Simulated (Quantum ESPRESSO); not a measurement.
# Strain and the band edges of PbF2 (invented, CdI2 type)

Wanted: volume and shear deformation potentials of PbF2 (invented, CdI2 type), with elastic constants from the same runs. The cell was relaxed beforehand at this level; its volume lies 9.2 % over that of the starting entry.

Calculated with Quantum ESPRESSO 7.5; DFT PBE, scalar-relativistic, plane waves, SSSP efficiency pseudopotentials.

## Step 1: Set-up

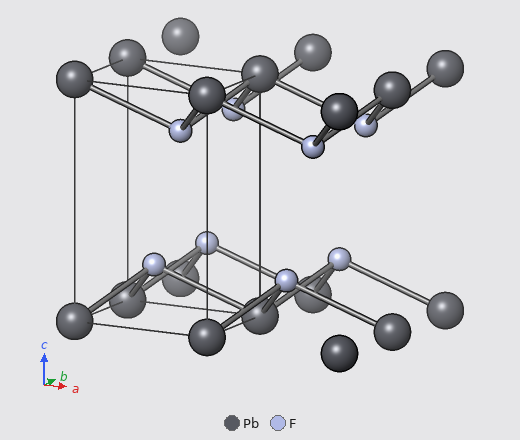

The cell as given, slightly off an axis (lead dark grey, fluorine light blue). 2×2×1 cells are drawn. Bonds to atoms that aren't drawn are left out. Some periodic images of atoms are drawn too.

## Step 2: Ground state

The self-consistent density of the unstrained cell, on which its band runs build.

Input file scf.in:

```
&CONTROL
  calculation = 'scf'
  prefix      = 'x'
  outdir      = './tmp'
  pseudo_dir  = './pseudo'
  tprnfor     = .true.
  tstress     = .true.
/
&SYSTEM
  ibrav       = 0
  nat         = 3
  ntyp        = 2
  ecutwfc     = 60.0
  ecutrho     = 480.0
  occupations = 'fixed'
  nbnd        = 16
/
&ELECTRONS
  conv_thr         = 1.0d-12
  mixing_beta      = 0.7
  electron_maxstep = 100
/
ATOMIC_SPECIES
 Pb    207.2000  Pb.upf
 F      18.9984  F.upf
CELL_PARAMETERS angstrom
     3.982809094    0.000000000    0.000000000
    -1.991404547    3.449213853    0.000000000
     0.000000000    0.000000000    5.080068683
ATOMIC_POSITIONS crystal
 Pb     0.000000000   0.000000000   0.000000000
 F      0.333333333   0.666666667   0.197558868
 F      0.666666667   0.333333333   0.802441132
K_POINTS automatic
 6 6 4 0 0 0
```

Launch:

```console
OMP_NUM_THREADS=1 mpirun -n 4 pw.x -nk 4 -in scf.in > scf.out
```

The log of the run:

```text
Program PWSCF v.7.5

     This program is part of the open-source Quantum ESPRESSO suite
     for quantum simulation of materials; please cite
         "P. Giannozzi et al., J. Phys.:Condens. Matter 21 395502 (2009);
         "P. Giannozzi et al., J. Phys.:Condens. Matter 29 465901 (2017);
         "P. Giannozzi et al., J. Chem. Phys. 152 154105 (2020);
     in publications or presentations arising from this work. More details at

     file Pb.upf: wavefunction(s)  6S renormalized
[...]
Total force =     0.000054     Total SCF correction =     0.000000

     Computing stress (Cartesian axis) and pressure

          total   stress  (Ry/bohr**3)                   (kbar)     P=       -0.01
   0.00000051  -0.00000000   0.00000000            0.08       -0.00        0.00
  -0.00000000   0.00000051   0.00000000           -0.00        0.08        0.00
  -0.00000000  -0.00000000  -0.00000132           -0.00       -0.00       -0.19

     Writing all to output data dir ./tmp/x.save/ :
     XML data file, charge density, pseudopotentials, collected wavefunctions

   JOB DONE.
[key lines of the parts left out:]
!    total energy              =    -967.96755797 Ry
convergence has been achieved in  16 iterations
```

Elapsed: 18 s, on 4 MPI ranks of Arm Neoverse V1, shared host; peak memory 0.17 GiB.

A gap read on the k-mesh alone can miss the band edges.

This step gave:

```yaml
free_energy: -13169.8695 eV
energy_per_atom: -4389.9565 eV
volume_per_atom: 23.26 Å³
pressure: -1.00e-3 GPa
gap_on_the_ground_state_mesh: 3.044 eV
```

At this level the gap is 3.04 eV on the k-mesh of the self-consistent run, which can miss the band edges.

## Step 3: Curvature at the band edges

Central differences along 13 directions give the curvature at each extremum. Two step lengths are used, which the caption names.

Input file bands.in:

```
&CONTROL
  verbosity = 'high'
  calculation = 'bands'
  prefix      = 'x'
  outdir      = './tmp'
  pseudo_dir  = './pseudo'
/
&SYSTEM
  nbnd = 23
  ibrav       = 0
  nat         = 3
  ntyp        = 2
  ecutwfc     = 60.0
  ecutrho     = 480.0
  occupations = 'fixed'
/
&ELECTRONS
  diago_full_acc = .true.
  diago_thr_init = 1.0d-9
  conv_thr         = 1.0d-12
  mixing_beta      = 0.7
  electron_maxstep = 100
/
ATOMIC_SPECIES
 Pb    207.2000  Pb.upf
 F      18.9984  F.upf
CELL_PARAMETERS angstrom
     3.982809094    0.000000000    0.000000000
    -1.991404547    3.449213853    0.000000000
     0.000000000    0.000000000    5.080068683
ATOMIC_POSITIONS crystal
 Pb     0.000000000   0.000000000   0.000000000
 F      0.333333333   0.666666667   0.197558868
 F      0.666666667   0.333333333   0.802441132
K_POINTS crystal
 106
   0.000000000  0.000000000 -0.500000000 1
   0.025355350 -0.012677675 -0.500000000 1
   0.000000000  0.021958377 -0.500000000 1
   0.000000000  0.000000000 -0.467659278 1
   0.017928940  0.006562448 -0.500000000 1
   0.017928940 -0.024491388 -0.500000000 1
   0.017928940 -0.008964470 -0.477131656 1
   0.017928940 -0.008964470 -0.522868344 1
      [... 98 more points cut here ...]
```

Launch:

```console
OMP_NUM_THREADS=1 mpirun -n 4 pw.x -nk 4 -in bands.in > bands.out
```

The log of the run:

```text
[banner, memory and clock lines left out]
Program PWSCF v.7.5

     file Pb.upf: wavefunction(s)  6S renormalized

     Atomic positions and unit cell read from directory:
     ./tmp/x.save/

     Message from routine setup:
     using ibrav=0 with symmetry is DISCOURAGED, use correct ibrav instead

     G-vector sticks info

     bravais-lattice index     =            0
     lattice parameter (alat)  =       7.5264  a.u.
     unit-cell volume          =     470.9511 (a.u.)^3
     number of atoms/cell      =            3
     number of atomic types    =            2
[...]
k = 0.0000 0.0254-0.3920 (  3744 PWs)   bands (ev):

[...]
9.7536  13.3523  15.1484  16.1008  16.4189  16.7439  17.4571

          k = 0.0000 0.0000-0.3666 (  3744 PWs)   bands (ev):

[...]
9.7508  13.2766  15.1783  16.4040  16.4256  16.4256  17.4935

     [... levels at further points cut ...]
          k = 0.3626 0.5481-0.4213 (  3694 PWs)   bands (ev):

   -18.4418 -18.4387 -12.6484 -12.6141 -12.6137 -12.4480 -12.4271  -4.1446
    -0.9557  -0.9386  -0.3016   0.5954   0.6019   2.2171   7.1758   8.2754
     8.6932  12.0718  12.5455  16.2999  17.6820  18.3121  18.5381

     XML data file, pseudopotentials, collected wavefunctions
```

Wall time 50 s (4 MPI ranks); peak memory 0.13 GiB; 3.3 min of CPU time.

This step gave:

| Item | Value |
| --- | --- |
| gap | 3.044 eV |
| least direct gap at the extrema | 4.189 eV |

Principal masses from central differences at 0.008 and 0.03 1/Å; none where several bands meet, where no mass tensor could be fitted or where the gap at the point is too small for a parabola; 0.04 and 0.08 1/Å away from Γ, extrapolated to zero step, since the plane-wave count jumps with k. Band extrema:

| band | point | k1 | k2 | k3 | valleys in the zone | degeneracy | E - E_VBM (eV) | direct gap there (eV) | m1 (m_e) | m2 (m_e) | m3 (m_e) | DOS mass of one valley (m_e) | conductivity mass (m_e) | non-parabolicity (1/eV) |
| --- | --- | --- | --- | --- | --- | --- | --- | --- | --- | --- | --- | --- | --- | --- |
| conduction | A | 0 | 0 | 0.5 | 1 | 1 | 3.044 | 4.189 | 0.693 | 0.902 | 0.902 | 0.826 | 0.819 | - |
| valence | H | 0.3333 | 0.3333 | 0.5 | 2 | 1 | 0 | 4.964 | 1.81 | 1.81 | 25.7 | 4.38 | 2.62 | - |

The refined gap is 3.044 eV, within a few meV of the value on the ground-state mesh. Spin–orbit coupling is left out, and with these heavy atoms it can move the edges and change the masses.

## Step 4: Ground state of the strained cell: uniform, +1 %

Uniform scaling of the cell gives the volume potentials and the stiffness against it.

The cell differs from the one that the last finished run ended in (a 3.983 → 4.023 Å, b 3.983 → 4.023 Å, c 5.080 → 5.131 Å).

Input file relax.in:

```
&CONTROL
  calculation   = 'relax'
  prefix        = 'x'
  outdir        = './tmp'
  pseudo_dir    = './pseudo'
  tprnfor       = .true.
  tstress       = .true.
  forc_conv_thr = 1.5d-04
  etot_conv_thr = 1.0d-06
  nstep         = 40
/
&SYSTEM
  ibrav       = 0
  nat         = 3
  ntyp        = 2
  ecutwfc     = 60.0
  ecutrho     = 480.0
  occupations = 'fixed'
  nbnd        = 16
/
&ELECTRONS
  conv_thr         = 1.0d-10
  mixing_beta      = 0.7
  electron_maxstep = 100
/
&IONS
/
ATOMIC_SPECIES
 Pb    207.2000  Pb.upf
 F      18.9984  F.upf
CELL_PARAMETERS angstrom
     4.022637184    0.000000000    0.000000000
    -2.011318592    3.483705992    0.000000000
     0.000000000    0.000000000    5.130869370
ATOMIC_POSITIONS crystal
 Pb     0.000000000   0.000000000   0.000000000
 F      0.333333333   0.666666667   0.197558868
 F      0.666666667   0.333333333   0.802441132
K_POINTS automatic
 6 6 4 0 0 0
```

Launch:

```console
OMP_NUM_THREADS=1 mpirun -n 4 pw.x -nk 4 -in relax.in > relax.out
```

The log of the run:

```text
[banner, memory and clock lines left out]
Program PWSCF v.7.5

     file Pb.upf: wavefunction(s)  6S renormalized
     Message from routine setup:
     using ibrav=0 with symmetry is DISCOURAGED, use correct ibrav instead

     G-vector sticks info

     bravais-lattice index     =            0
     lattice parameter (alat)  =       7.6017  a.u.
     unit-cell volume          =     485.2214 (a.u.)^3
     number of atoms/cell      =            3
     number of atomic types    =            2
[...]
bfgs converged in   8 scf cycles and   7 bfgs steps
     (criteria: energy <  1.0E-06 Ry, force <  1.5E-04 Ry/Bohr)

     End of BFGS Geometry Optimization

     Final energy             =    -967.9673097398 Ry

     File ./tmp/x.bfgs deleted, as requested
Begin final coordinates

ATOMIC_POSITIONS (crystal)
[...]
F                0.3333333330        0.6666666670        0.1899142517
F                0.6666666670        0.3333333330        0.8100857483
End final coordinates

     XML data file, charge density, pseudopotentials, collected wavefunctions
[key lines of the parts left out:]
!    total energy              =    -967.96730974 Ry
convergence has been achieved in   2 iterations
```

Wall time 80 s (4 MPI ranks); peak memory 0.17 GiB.

Relaxation path:

| step | energy less that of the first step (eV) | largest force (eV/Å) |
| --- | --- | --- |
| 1 | 0.0000 | 0.1331 |
| 2 | -0.0007 | 0.1238 |
| 3 | -0.0014 | 0.1135 |
| 4 | -0.0024 | 0.0982 |
| 5 | -0.0036 | 0.0751 |
| 6 | -0.0047 | 0.0406 |
| 7 | -0.0052 | 0.0002 |
| 8 | -0.0052 | 0.0002 |

The atoms that moved most (Å):

| atom | dx | dy | dz | length |
| --- | --- | --- | --- | --- |
| F3 | 0.000 | 0.000 | 0.039 | 0.039 |
| F2 | 0.000 | 0.000 | -0.039 | 0.039 |

The relaxed structure:

```
CELL_PARAMETERS angstrom
4.02264 0.00000 0.00000
-2.01132 3.48371 0.00000
0.00000 0.00000 5.13087
ATOMIC_POSITIONS crystal
Pb 0.00000 0.00000 0.00000
F 0.33333 0.66667 0.18991
F 0.66667 0.33333 0.81009
```

The relaxation ends 1.7 meV an atom lower, with a largest force of 1.6e-4 eV/Å.

## Step 5: Strained cell: uniform, +1 %

The levels at the band extrema in this cell.

Input file bands.in:

```
&CONTROL
  verbosity = 'high'
  calculation   = 'bands'
  prefix        = 'x'
  outdir        = './tmp'
  pseudo_dir    = './pseudo'
/
&SYSTEM
  nbnd = 20
  ibrav       = 0
  nat         = 3
  ntyp        = 2
  ecutwfc     = 60.0
  ecutrho     = 480.0
  occupations = 'fixed'
/
&ELECTRONS
  diago_full_acc = .true.
  diago_thr_init = 1.0d-9
  conv_thr         = 1.0d-10
  mixing_beta      = 0.7
  electron_maxstep = 100
/
ATOMIC_SPECIES
 Pb    207.2000  Pb.upf
 F      18.9984  F.upf
CELL_PARAMETERS angstrom
     4.022637184    0.000000000    0.000000000
    -2.011318592    3.483705992    0.000000000
     0.000000000    0.000000000    5.130869370
ATOMIC_POSITIONS crystal
 Pb     0.000000000   0.000000000   0.000000000
 F      0.333333333   0.666666667   0.189914252
 F      0.666666667   0.333333333   0.810085748
K_POINTS crystal
 2
   0.000000000  0.000000000  0.500000000 1
   0.333333333  0.333333333  0.500000000 1
```

Launch:

```console
OMP_NUM_THREADS=1 mpirun -n 4 pw.x -nk 4 -in bands.in > bands.out
```

The log of the run:

```text
[banner, memory and clock lines left out]
Program PWSCF v.7.5

     file Pb.upf: wavefunction(s)  6S renormalized

     Atomic positions and unit cell read from directory:
     ./tmp/x.save/

     Message from routine setup:
     using ibrav=0 with symmetry is DISCOURAGED, use correct ibrav instead

     Message from routine divide_et_impera:
     suboptimal parallelization: some nodes have no k-points

     G-vector sticks info

     bravais-lattice index     =            0
     lattice parameter (alat)  =       7.6017  a.u.
[...]
Computing kpt #:     1  of     1 on this pool

     ethr =  1.00E-09,  avg # of iterations = 73.5

     End of band structure calculation

          k = 0.0000 0.0000 0.3920 (  3792 PWs)   bands (ev):

   -18.8185 -18.4960 -12.9479 -12.9037 -12.9037 -12.8557 -12.8557  -3.6206
    -0.2925  -0.2925  -0.1413  -0.1413   0.0419   0.7822   4.9982   9.3859
     9.3859  12.8288  14.6575  16.0533

          k = 0.3333 0.5774 0.3920 (  3798 PWs)   bands (ev):

   -18.6375 -18.6375 -12.9363 -12.8965 -12.8965 -12.7141 -12.7141  -4.3978
    -1.1360  -1.1360  -0.4785   0.3979   0.3979   1.9351   6.7972   8.2295
     8.2295  11.8518  11.8518  16.0214

     XML data file, pseudopotentials, collected wavefunctions
```

Wall time 2.9 s (4 MPI ranks); peak memory 0.16 GiB.

From the highest filled level of the list; bands 1 to 14 are filled. Levels at the listed points:

| k1 | k2 | k3 | band 12 (eV) | band 13 (eV) | band 14 (eV) | band 15 (eV) | band 16 (eV) | band 17 (eV) |
| --- | --- | --- | --- | --- | --- | --- | --- | --- |
| 0 | 0 | 0.5 | -2.076 | -1.893 | -1.153 | 3.063 | 7.451 | 7.451 |
| 0.3333 | 0.3333 | 0.5 | -1.537 | -1.537 | 0 | 4.862 | 6.294 | 6.294 |

## Step 6: Ground state of the strained cell: uniform, -1 %

The opposite sign, so that central differences cancel the even orders.

The cell differs from the one that the last finished run ended in (a 4.023 → 3.943 Å, b 4.023 → 3.943 Å, c 5.131 → 5.029 Å).

Edit relax.in of step 4 so:

```diff
@@ -31,5 +31,5 @@
 CELL_PARAMETERS angstrom
-     4.022637184    0.000000000    0.000000000
-    -2.011318592    3.483705992    0.000000000
-     0.000000000    0.000000000    5.130869370
+     3.942981003    0.000000000    0.000000000
+    -1.971490501    3.414721715    0.000000000
+     0.000000000    0.000000000    5.029267996
 ATOMIC_POSITIONS crystal
```

Launch:

```console
OMP_NUM_THREADS=1 mpirun -n 4 pw.x -nk 4 -in relax.in > relax.out
```

The log of the run:

```text
[banner, memory and clock lines left out]
Program PWSCF v.7.5

     file Pb.upf: wavefunction(s)  6S renormalized
     Message from routine setup:
     using ibrav=0 with symmetry is DISCOURAGED, use correct ibrav instead

     G-vector sticks info

     bravais-lattice index     =            0
     lattice parameter (alat)  =       7.4512  a.u.
     unit-cell volume          =     456.9634 (a.u.)^3
     number of atoms/cell      =            3
     number of atomic types    =            2
[...]
bfgs converged in   8 scf cycles and   7 bfgs steps
     (criteria: energy <  1.0E-06 Ry, force <  1.5E-04 Ry/Bohr)

     End of BFGS Geometry Optimization

     Final energy             =    -967.9672163287 Ry

     File ./tmp/x.bfgs deleted, as requested
Begin final coordinates

ATOMIC_POSITIONS (crystal)
[...]
F                0.3333333330        0.6666666670        0.2053061817
F                0.6666666670        0.3333333330        0.7946938183
End final coordinates

     XML data file, charge density, pseudopotentials, collected wavefunctions
[key lines of the parts left out:]
!    total energy              =    -967.96721633 Ry
convergence has been achieved in   3 iterations
```

Elapsed: 75 s, on 4 MPI ranks; peak memory 0.16 GiB.

Relaxation path:

| step | energy less that of the first step (eV) | largest force (eV/Å) |
| --- | --- | --- |
| 1 | 0.0000 | 0.1459 |
| 2 | -0.0008 | 0.1347 |
| 3 | -0.0017 | 0.1224 |
| 4 | -0.0028 | 0.1039 |
| 5 | -0.0042 | 0.0761 |
| 6 | -0.0054 | 0.0342 |
| 7 | -0.0057 | 0.0001 |
| 8 | -0.0057 | 0.0001 |

The atoms that moved most (Å):

| atom | dx | dy | dz | length |
| --- | --- | --- | --- | --- |
| F2 | 0.000 | 0.000 | 0.039 | 0.039 |
| F3 | 0.000 | 0.000 | -0.039 | 0.039 |

Final coordinates:

```cif
data_structure
_symmetry_space_group_name_H-M 'P 1'
_symmetry_Int_Tables_number 1
_cell_length_a 3.9430
_cell_length_b 3.9430
_cell_length_c 5.0293
_cell_angle_alpha 90.000
_cell_angle_beta 90.000
_cell_angle_gamma 120.000
_cell_volume 67.71
loop_
_atom_site_label
_atom_site_type_symbol
_atom_site_fract_x
_atom_site_fract_y
_atom_site_fract_z
_atom_site_occupancy
Pb1 Pb 0.00000 0.00000 0.00000 1
F2 F 0.33333 0.66667 0.20531 1
F3 F 0.66667 0.33333 0.79469 1
```

The relaxation ends 1.9 meV an atom lower, with a largest force of 7.6e-5 eV/Å.

## Step 7: Strained cell: uniform, -1 %

Edit bands.in of step 5 so:

```diff
@@ -27,9 +27,9 @@
 CELL_PARAMETERS angstrom
-     4.022637184    0.000000000    0.000000000
-    -2.011318592    3.483705992    0.000000000
-     0.000000000    0.000000000    5.130869370
+     3.942981003    0.000000000    0.000000000
+    -1.971490501    3.414721715    0.000000000
+     0.000000000    0.000000000    5.029267996
 ATOMIC_POSITIONS crystal
  Pb     0.000000000   0.000000000   0.000000000
- F      0.333333333   0.666666667   0.189914252
- F      0.666666667   0.333333333   0.810085748
+ F      0.333333333   0.666666667   0.205306182
+ F      0.666666667   0.333333333   0.794693818
 K_POINTS crystal
```

Launch:

```console
OMP_NUM_THREADS=1 mpirun -n 4 pw.x -nk 4 -in bands.in > bands.out
```

The log of the run:

```text
[banner, memory and clock lines left out]
Program PWSCF v.7.5

     file Pb.upf: wavefunction(s)  6S renormalized

     Atomic positions and unit cell read from directory:
     ./tmp/x.save/

     Message from routine setup:
     using ibrav=0 with symmetry is DISCOURAGED, use correct ibrav instead

     Message from routine divide_et_impera:
     suboptimal parallelization: some nodes have no k-points

     G-vector sticks info

     bravais-lattice index     =            0
     lattice parameter (alat)  =       7.4512  a.u.
[...]
Computing kpt #:     1  of     1 on this pool

     ethr =  1.00E-09,  avg # of iterations = 74.5

     End of band structure calculation

          k = 0.0000 0.0000 0.3920 (  3624 PWs)   bands (ev):

   -18.4022 -18.1027 -12.3769 -12.3339 -12.3339 -12.3033 -12.3033  -3.2391
     0.1394   0.1394   0.3500   0.3500   0.4509   1.4001   5.5541  10.1334
    10.1334  13.9039  15.5930  16.7639

          k = 0.3333 0.5774 0.3920 (  3582 PWs)   bands (ev):

   -18.2285 -18.2285 -12.3499 -12.3225 -12.3225 -12.1512 -12.1512  -3.8807
    -0.7480  -0.7480  -0.1498   0.8243   0.8243   2.5281   7.5981   8.7161
     8.7161  12.7154  12.7154  16.9825

     XML data file, pseudopotentials, collected wavefunctions
```

Elapsed: 2.8 s, on 4 MPI ranks; peak memory 0.16 GiB; 11 s of CPU time.

From the highest filled level of the list; bands 1 to 14 are filled. Levels at the listed points:

| k1 | k2 | k3 | band 12 (eV) | band 13 (eV) | band 14 (eV) | band 15 (eV) | band 16 (eV) | band 17 (eV) |
| --- | --- | --- | --- | --- | --- | --- | --- | --- |
| 0 | 0 | 0.5 | -2.178 | -2.077 | -1.128 | 3.026 | 7.605 | 7.605 |
| 0.3333 | 0.3333 | 0.5 | -1.704 | -1.704 | 0 | 5.07 | 6.188 | 6.188 |

## Step 8: Ground state of the strained cell: along x, +1 %

A stretch along x gives the potentials and stresses for that axis.

The cell differs from the one that the last finished run ended in (a 3.943 → 4.023 Å, b 3.943 → 3.993 Å, c 5.029 → 5.080 Å, γ 120.0 → 120.2°).

Edit relax.in of step 6 so:

```diff
@@ -31,5 +31,5 @@
 CELL_PARAMETERS angstrom
-     3.942981003    0.000000000    0.000000000
-    -1.971490501    3.414721715    0.000000000
-     0.000000000    0.000000000    5.029267996
+     4.022637184    0.000000000    0.000000000
+    -2.011318592    3.449213853    0.000000000
+     0.000000000    0.000000000    5.080068683
 ATOMIC_POSITIONS crystal
```

Launch:

```console
OMP_NUM_THREADS=1 mpirun -n 4 pw.x -nk 4 -in relax.in > relax.out
```

The log of the run:

```text
[banner, memory and clock lines left out]
Program PWSCF v.7.5

     file Pb.upf: wavefunction(s)  6S renormalized
     Message from routine setup:
     using ibrav=0 with symmetry is DISCOURAGED, use correct ibrav instead

     G-vector sticks info

     bravais-lattice index     =            0
     lattice parameter (alat)  =       7.6017  a.u.
     unit-cell volume          =     475.6606 (a.u.)^3
     number of atoms/cell      =            3
     number of atomic types    =            2
[...]
bfgs converged in   8 scf cycles and   7 bfgs steps
     (criteria: energy <  1.0E-06 Ry, force <  1.5E-04 Ry/Bohr)

     End of BFGS Geometry Optimization

     Final energy             =    -967.9674669373 Ry

     File ./tmp/x.bfgs deleted, as requested
Begin final coordinates

ATOMIC_POSITIONS (crystal)
[...]
F                0.3340443939        0.6680887889        0.1946791366
F                0.6659556061        0.3319112111        0.8053208634
End final coordinates

     XML data file, charge density, pseudopotentials, collected wavefunctions
[key lines of the parts left out:]
!    total energy              =    -967.96746694 Ry
convergence has been achieved in   4 iterations
```

The job ended after 1.9 min (4 MPI ranks; peak memory 0.18 GiB).

The steps of the relaxation:

| step | energy less that of the first step (eV) | largest force (eV/Å) |
| --- | --- | --- |
| 1 | 0.0000 | 0.0535 |
| 2 | -0.0001 | 0.0497 |
| 3 | -0.0002 | 0.0455 |
| 4 | -0.0004 | 0.0392 |
| 5 | -0.0006 | 0.0298 |
| 6 | -0.0008 | 0.0156 |
| 7 | -0.0008 | 0.0006 |
| 8 | -0.0008 | 0.0005 |

The atoms that moved most (Å):

| atom | dx | dy | dz | length |
| --- | --- | --- | --- | --- |
| F2 | 0.000 | 0.005 | -0.015 | 0.015 |
| F3 | 0.000 | -0.005 | 0.015 | 0.015 |

The relaxed structure:

```
Pb F
1.0
     4.02264    0.00000    0.00000
    -2.01132    3.44921    0.00000
     0.00000    0.00000    5.08007
Pb F
1 2
Direct
  0.00000 0.00000 0.00000
  0.33404 0.66809 0.19468
  0.66596 0.33191 0.80532
```

The relaxation ends 0.3 meV an atom lower, with a largest force of 5.3e-4 eV/Å.

(Continued in part 2 of 2.)

[Launcher and loader lines and one remark on files are left out of these logs.]

[Logs are printed without paths, hosts, clocks, repeated set-up lines and the standing remarks that a program may print on its own settings, such as how far it seeks lower states.]

[Hosts, paths, dates, database ids (printed as entryN), source tags and the programs' standing remarks are cut or masked in the printed files.]
